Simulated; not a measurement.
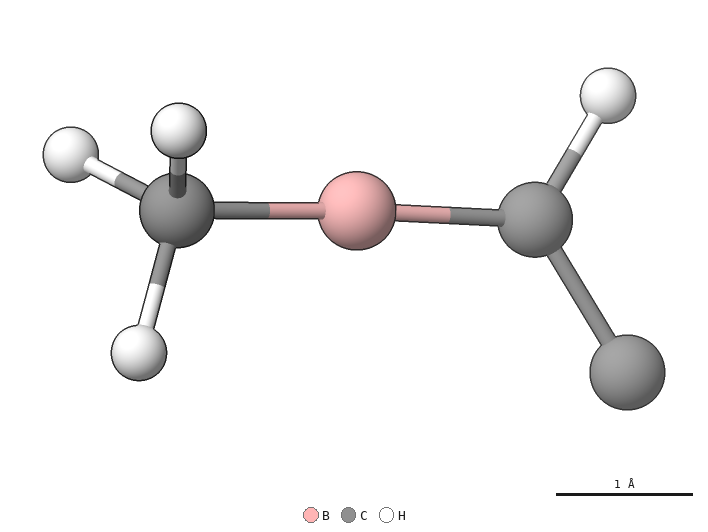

Every bond is drawn as one stick, whatever its order.

State: charge +1, singlet. The computed structure is the end point of a PBE-D4/def2-SVP optimisation. No frequency run is at hand to confirm it as a minimum.

**What is the molecular formula?**

C3H4B(+), 8 atoms: 3 carbon, 4 hydrogen and 1 boron.

**How many bonds of each kind are drawn?**

4 C–H, 2 C–B, 1 C–C. Sticks follow a distance rule.

**How many atoms are distinct by symmetry?**

7: 1 B, 1 C, 1 C, 1 C, 1 H, 2 H, 1 H.

Run time: the run behind this (8 atoms in its input) took 16 s of wall time on 2 threads of Arm Neoverse V1. The host was shared, so the time is rough. The program was a development build.
